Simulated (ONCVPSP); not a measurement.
Pseudopotential generation for Ac

System: actinium (Ac, Z = 89), core [Xe] 4f14 5d10, reference valence 6s2 6p6 6d1 (an ion of charge +2), valence charge 11.
Method: ONCV potential, BLYP, scalar-relativistic, made with ONCVPSP 4.0.1.

**Input**
```
# ATOM AND REFERENCE CONFIGURATION
# atsym  z   nc   nv     iexc    psfile
  Ac 89.00   13    3  -106131      upf
#
#   n    l    f
    1    0    2.00
    2    0    2.00
    2    1    6.00
    3    0    2.00
    3    1    6.00
    3    2   10.00
    4    0    2.00
    4    1    6.00
    4    2   10.00
    4    3   14.00
    5    0    2.00
    5    1    6.00
    5    2   10.00
    6    0    2.00
    6    1    6.00
    6    2    1.00
#
# PSEUDOPOTENTIAL AND OPTIMIZATION
# lmax
    3
#
#   l,   rc,      ep,       ncon, nbas, qcut
    0    2.75    0.00    4    7    3.50
    1    2.95    0.00    5    9    5.60
    2    4.00    0.00    4    9    4.60
    3    4.35    0.42    5    9    2.60
#
# LOCAL POTENTIAL
# lloc, lpopt,  rc(5),   dvloc0
    4    5    2.10    0.00
#
# VANDERBILT-KLEINMAN-BYLANDER PROJECTORs
# l, nproj, debl
    0    2    1.70
    1    2    2.20
    2    1    3.90
    3    2    3.00
#
# MODEL CORE CHARGE
# icmod, fcfact, rcfact
    3    2.25    1.50
#
# LOG DERIVATIVE ANALYSIS
# epsh1, epsh2, depsh
   -3.00    5.00    0.02
#
# OUTPUT GRID
# rlmax, drl
    6.00    0.01
#
# TEST CONFIGURATIONS
# ncnf
    4
# nvcnf
#   n    l    f
    4
    6    0    2.00
    6    1    6.00
    6    2    1.00
    7    0    2.00
#
    4
    6    0    2.00
    6    1    6.00
    6    2    1.00
    7    0    1.00
#
    3
    6    0    2.00
    6    1    6.00
    6    2    0.00
#
    4
    6    0    2.00
    6    1    6.00
    6    2    0.00
    7    0    2.00
#
```

Hardware: 1 CPU thread, shared host.

Run as:
```bash
oncvpsp.x < Ac.dat > Ac.out
```

**Output (extracts)**
```
ONCVPSP  (Optimized Norm-Conservinng Vanderbilt PSeudopotential)
scalar-relativistic version 4.0.1

#   n    l    f        energy (Ha)
    1    0    2.00    -3.9375591E+03
    2    0    2.00    -7.2727538E+02
    2    1    6.00    -6.1050121E+02
    3    0    2.00    -1.8169329E+02
    3    1    6.00    -1.4900964E+02
    3    2   10.00    -1.1928118E+02
    4    0    2.00    -4.5479134E+01
    4    1    6.00    -3.4795163E+01
    4    2   10.00    -2.3577109E+01
    4    3   14.00    -1.1507135E+01
    5    0    2.00    -1.0113516E+01
    5    1    6.00    -6.8895523E+00
    5    2   10.00    -3.3978543E+00
    6    0    2.00    -1.9450196E+00
    6    1    6.00    -1.1863150E+00
    6    2    1.00    -4.8866397E-01

Reference configufation results
  iterations    27
  all-electron total energy (Ha)   -2.57044444D+04

Begin loop to  construct optimized pseudo wave functions
and semi-local pseudopoentials for all angular momenta

WARNING wellstate: moderately localized bound state found for n= 7 l=  0
WARNING scattering state with energy  0.05000000
WARNING will be used for the first projector

   Wellstate for l =  0  n =  8
     eigenvalue =   0.0500
     asymptotic potential =   0.5500
     half-point radius =  5.8908

Calculating optimized projector #   1

 for l=   0

    Fraction of norm inside rc  0.975907
    Optimizing pswf for qcut=   3.50 a_B^-1,  ecut=   6.12 Ha
    Residual kinetic energy error=  1.54D-04 Ha

    Energy error per electron        Cutoff
         Ha          eV             Ha
         0.01000     0.27211        1.86
         0.00100     0.02721        4.67
         0.00010     0.00272        8.17
         0.00001     0.00027       16.54

Calculating optimized projector #   2

 for l=   0

    Fraction of norm inside rc  0.144892
    Optimizing pswf for qcut=   3.50 a_B^-1,  ecut=   6.12 Ha
    Residual kinetic energy error=  9.14D-04 Ha

    Energy error per electron        Cutoff
         Ha          eV             Ha
         0.01000     0.27211        2.68
         0.00100     0.02721        6.02
         0.00010     0.00272       18.44
         0.00001     0.00027       22.86

WARNING wellstate: moderately localized bound state found for n= 7 l=  1
WARNING scattering state with energy  0.05000000
WARNING will be used for the first projector

   Wellstate for l =  1  n =  8
     eigenvalue =   0.0500
     asymptotic potential =   0.5500
     half-point radius =  7.7721

Calculating optimized projector #   1

 for l=   1

    Fraction of norm inside rc  0.924623
    Optimizing pswf for qcut=   5.60 a_B^-1,  ecut=  15.69 Ha
    Residual kinetic energy error=  1.69D-07 Ha

    Energy error per electron        Cutoff
         Ha          eV             Ha
         0.01000     0.27211        6.21
         0.00100     0.02721        9.42
         0.00010     0.00272       11.59
         0.00001     0.00027       13.19

Calculating optimized projector #   2

 for l=   1

    Fraction of norm inside rc  0.099672
    Optimizing pswf for qcut=   5.60 a_B^-1,  ecut=  15.69 Ha
    Residual kinetic energy error=  1.57D-07 Ha

    Energy error per electron        Cutoff
         Ha          eV             Ha
         0.01000     0.27211        3.03
         0.00100     0.02721        8.64
         0.00010     0.00272       11.24
         0.00001     0.00027       13.08

Calculating optimized projector #   1

 for l=   2

    Fraction of norm inside rc  0.836202
    Optimizing pswf for qcut=   4.60 a_B^-1,  ecut=  10.58 Ha
    Residual kinetic energy error=  4.94D-10 Ha

    Energy error per electron        Cutoff
         Ha          eV             Ha
         0.01000     0.27211        3.04
         0.00100     0.02721        4.34
         0.00010     0.00272        5.52
         0.00001     0.00027        6.61

WARNING wellstate: localized bound state found for n= 5 l= 3
WARNING this state with energy -0.43947621
WARNING will be used for the first projector

WARNING wellstate: moderately localized bound state found for n= 6 l=  3
WARNING scattering state with energy  0.05000000
WARNING will be used for the first projector

   Wellstate for l =  3  n =  7
     eigenvalue =   0.0500
     asymptotic potential =   0.5500
     half-point radius = 11.7518

Calculating optimized projector #   1

 for l=   3

    Fraction of norm inside rc  0.980596
    Optimizing pswf for qcut=   2.60 a_B^-1,  ecut=   3.37 Ha
    Residual kinetic energy error=  8.47D-02 Ha
 ERROR pspot:  first pseudo wave function has node,          program will stop
 ERROR pspot: try changing psp parameters for this l
```

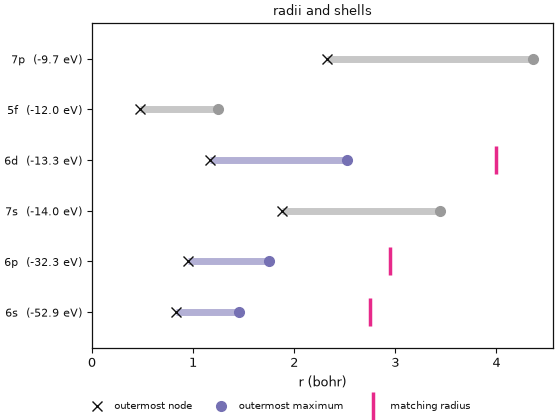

*Outer shells of the all-electron reference atom: each bar runs from the outermost node (or the nucleus) to the outermost maximum of u(r); the tick is the radius chosen for the pseudo-wave. Shells without a tick have no pseudo-wave of their own. Levels, nodes and maxima are from ld1.x, scalar-relativistic.*

- Radii against the shells: 6s: 2.75 bohr, outside the maximum; 6p: 2.95 bohr, outside the maximum; 6d: 4.00 bohr, outside the maximum.

**Outcome**

```tsv
quantity	value
outcome	ended with an error
wall time	1.3 s
```

**Diagnosis**

The generator stopped with the message “ERROR pspot: first pseudo wave function has node, program will stop”. In words: the optimised pseudo-wave of the first projector has a node, so the radial equation cannot be inverted for a potential. It was at work on the f channel when it stopped.
